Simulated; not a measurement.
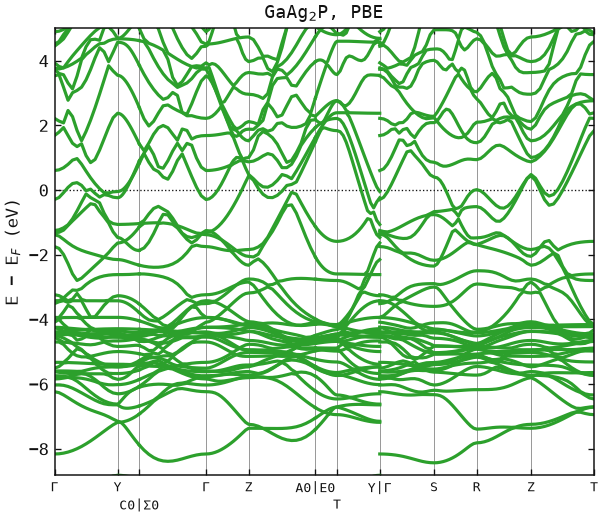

Band structure. Energies are counted from the Fermi level.

This input was run:

```
crystal:
  lattice:
    - [2.9504081909, -4.1336442524, 0.0]
    - [2.9504081909, 4.1336442524, 0.0]
    - [0.0, 0.0, 6.115561021]
  atoms:
    - { symbol: Ga, position: [0.0, 0.0, 0.5] }
    - { symbol: Ga, position: [0.0, 0.0, 0.0] }
    - { symbol: Ag, position: [0.0, 0.5, 0.7554985404] }
    - { symbol: Ag, position: [0.0, 0.5, 0.2445014596] }
    - { symbol: Ag, position: [0.5, 0.0, 0.7554985404] }
    - { symbol: Ag, position: [0.5, 0.0, 0.2445014596] }
    - { symbol: P, position: [0.5, 0.5, 0.6813605272] }
    - { symbol: P, position: [0.5, 0.5, 0.3186394728] }
basis:
  ecutwfc: 420
kpoints:
  mp_grid: { grid: [8, 8, 6] }
  band_path:
    path:
      - [[0.0, 0.0, 0.0], [-0.5, 0.5, 0.0], [-0.37736146, 0.62263854, 0.0]]
      - [[0.37736146, 0.37736146, 0.0], [0.0, 0.0, 0.0], [0.0, 0.0, 0.5], [0.37736146, 0.37736146, 0.5]]
      - [[-0.37736146, 0.62263854, 0.5], [-0.5, 0.5, 0.5], [-0.5, 0.5, 0.0]]
      - [[0.0, 0.0, 0.0], [0.0, 0.5, 0.0], [0.0, 0.5, 0.5], [0.0, 0.0, 0.5], [-0.5, 0.5, 0.5]]
    npoints: 14
hamiltonian:
  xc: pbe
scf:
  occupations: { method: gaussian, width: 0.1 }
  n_extra_bands: 20
output:
  forces: true
  stress: true
  eigenvalues: true
  populations: true
  dos: { projected: true, de: 0.02, nscf_kmesh: { grid: [10, 10, 8] } }
  bader: true
  write_density: true
  write_potential: true
  elf: true
  volumetric_format: npy
```

Launched with:
```bash
dft run input.yaml --threads 1 --pin off --max-ram 2048MiB --backend cpu --events-out ev --progress --plain --runs-dir out
```

### Metal, semiconductor or insulator?

A metal: bands cross the Fermi level along this path.

### On which lines of the path do bands cross the Fermi level?

Bands cross the Fermi level on Γ–Y, Y–C0, Σ0–Γ, Γ–Z, Z–A0, T–Y, Γ–S, S–R, R–Z and Z–T, and not on E0–T.

### Which levels at S lie nearest to the Fermi level?

At S the nearest levels lie 0.67 eV below and 0.40 eV above the Fermi level.

The structure is an invented one, so it need not be a known or stable phase.

Cost: the PBE single point behind this (8 atoms in its input) took 76 s of wall time on one thread of AMD EPYC 9R45 (Zen 5), with a peak memory of 1.3 GiB. The host was shared, and the program was a development build.
